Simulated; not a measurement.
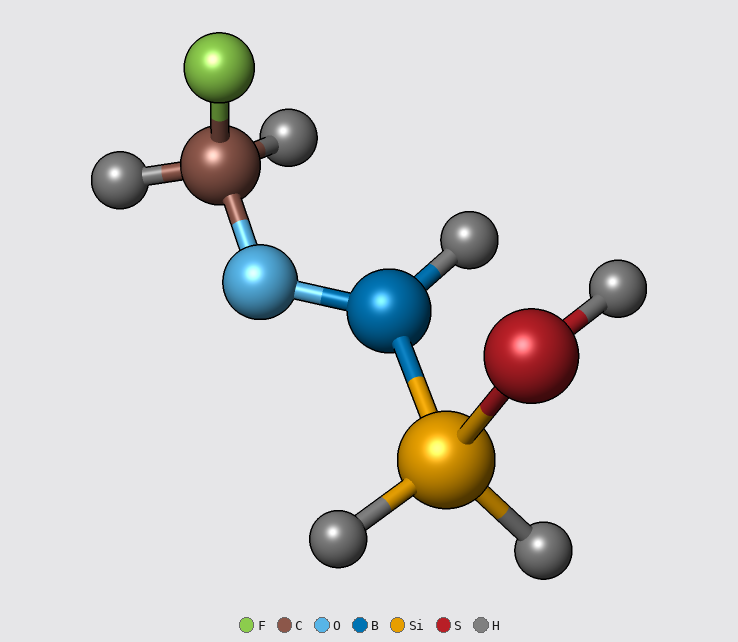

Simulated data, not a measurement (program: the program).

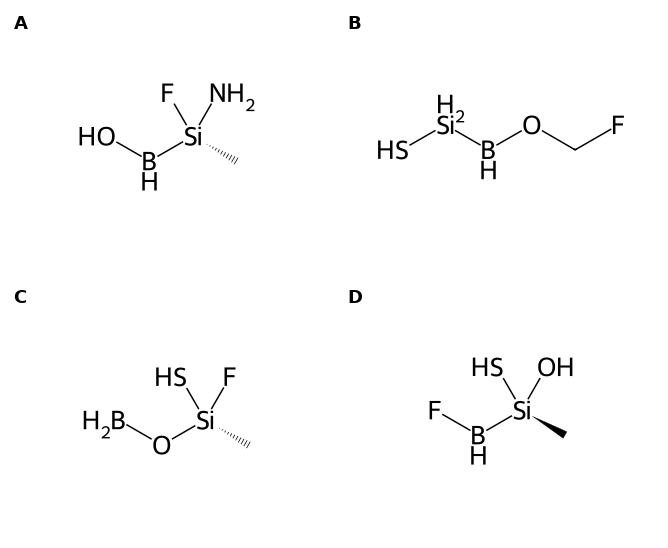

### The first picture shows one of the molecules drawn in the second. Which?

B, `FCOB[SiH2]S`.

Run times: 4 timed runs behind this took 15 to 75 s of wall time each, on 2 threads of AMD EPYC 7R13, plus one NVIDIA H100 GPU for 2 of the runs. Shared hosts and GPUs; development build.
